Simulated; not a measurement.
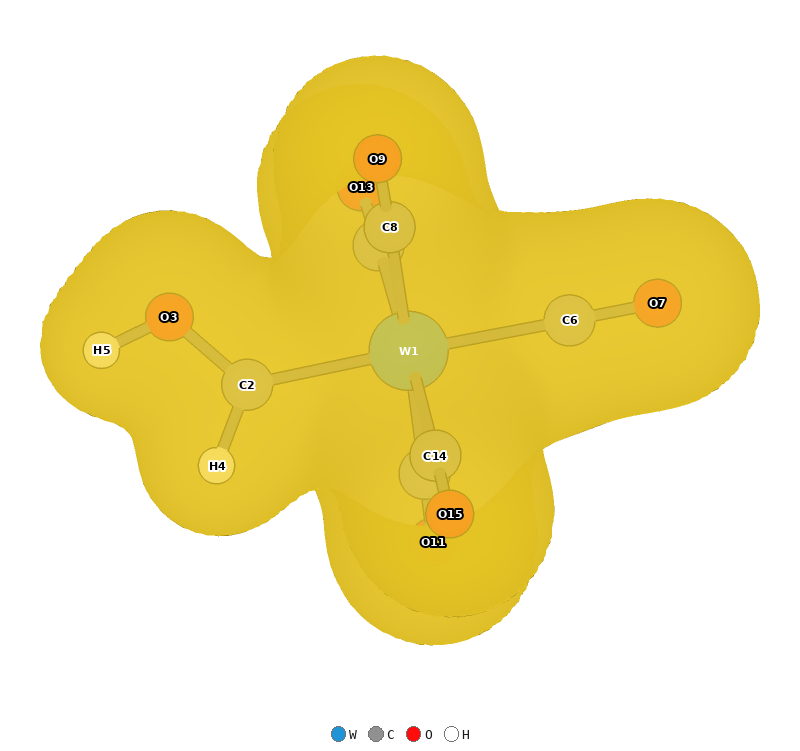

Figure. C₆H₂O₆W. Isosurface of the electron density at 0.05 e/Å³ (yellow), seen across its widest extent.

Geometry: PBE0-D4/def2-SVP; core potentials replace the inner electrons of W; not at a stationary point (largest force 0.5 eV/Å).

All numbers below come from RKS PBE0-D4/def2-TZVP.

Input

```
crystal:
  periodic: [false, false, false]
  atoms:
    - {symbol: W, position_ang: [-0.041373, -0.046076, -0.429631]}
    - {symbol: C, position_ang: [-0.044755, -0.044084, 1.673935]}
    - {symbol: O, position_ang: [0.662940, 0.737747, 2.460332]}
    - {symbol: H, position_ang: [-0.673675, -0.735955, 2.276058]}
    - {symbol: H, position_ang: [0.501499, 0.559677, 3.399157]}
    - {symbol: C, position_ang: [-0.063120, -0.080620, -2.517707]}
    - {symbol: O, position_ang: [-0.070497, -0.094902, -3.661821]}
    - {symbol: C, position_ang: [2.029448, -0.008951, -0.425630]}
    - {symbol: O, position_ang: [3.172381, 0.021173, -0.406519]}
    - {symbol: C, position_ang: [-2.107779, -0.059996, -0.398295]}
    - {symbol: O, position_ang: [-3.252402, -0.072878, -0.370918]}
    - {symbol: C, position_ang: [0.009536, 2.023601, -0.432503]}
    - {symbol: O, position_ang: [0.046803, 3.166572, -0.421670]}
    - {symbol: C, position_ang: [-0.073020, -2.110313, -0.387929]}
    - {symbol: O, position_ang: [-0.095985, -3.254994, -0.356849]}
basis:
  gaussian: {orbitals: def2-TZVP, initial_orbitals: start.molden}
hamiltonian: {xc: pbe0, dispersion: d4}
scf: {omitted_lower_state_checks: [starts]}
output: {forces: true, orbitals: {seedname: orbitals}}
```

Run with:

```sh
dft run in.yaml --threads 4 --pin off --events-out ev --progress --plain --max-ram 6963MiB
```

### How is the density connected at this value?

At this value the surface is in one piece. It bridges the sampled C–O (1.14 Å), C–W (2.06 Å), O–H (0.97 Å) and C–O (1.32 Å) contacts, where the density stays above the isovalue. On the grid the lowest density along these lines, outside the cores, is 3.4 e/Å³ (C–O, 1.14 Å), 0.72 e/Å³ (C–W, 2.06 Å), 2.4 e/Å³ (O–H, 0.97 Å) and 2.1 e/Å³ (C–O, 1.32 Å).

The PBE0-D4/def2-TZVP single point behind this (15 atoms in its input) took 22 s of wall time on 4 threads of Arm Neoverse V2. The host was shared with other jobs. The program was a development build.
